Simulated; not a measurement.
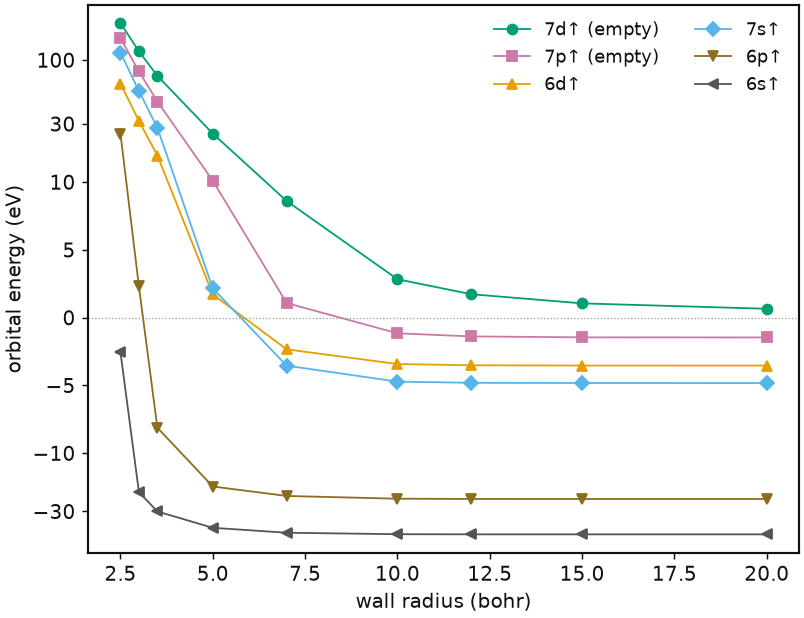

The neutral thorium atom; electrons: [Rn] 6d2 7s2 (high spin). It is put inside a hard spherical wall of varying radius. Method: scalar-relativistic Kohn-Sham, LDA (Slater exchange, VWN5 correlation), spin-polarised, spherical densities, finite nucleus; computed with the in-house radial solver. The plot shows the outer orbital energies (spin up), on a scale that is linear within ±10 eV and logarithmic beyond.

### How do the levels move, and do any cross?

The levels rise as the wall closes in: 6d↑ goes from −3.53 eV at 20 bohr to 64.3 eV at 2.5 bohr and passes zero between 7 and 5 bohr. On compression 6d↑ drops below 7s↑ between 7 and 5 bohr; the level of higher l rises less. The fastest to rise is 7d↑ (by 200.9 eV), the slowest 6s↑ (by 43.7 eV): the wall presses hardest on the most extended orbitals.

Cost: 9 timed runs behind this took 0.21 to 0.26 s of wall time each (median 0.22 s), on one thread (processor not recorded).
